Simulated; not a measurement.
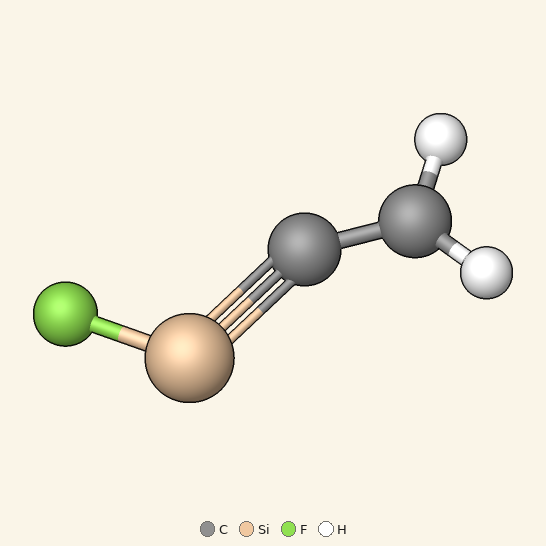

Charge +1, singlet. Computed geometry: PBE0-D4/def2-TZVP optimisation. No frequency run is at hand to confirm it as a minimum. Level of theory: RKS PBE0-D4/def2-TZVPP.

> What is the LUMO energy (Kohn–Sham orbital)?

−9.97 eV.

> What is the HOMO energy (Kohn–Sham orbital)?

−13.90 eV.

The PBE0-D4/def2-TZVPP run behind this (6 atoms in its input) took 1.6 s of wall time on 2 threads of Arm Neoverse V2. The host was shared, so the time is rough. The program was a development build.
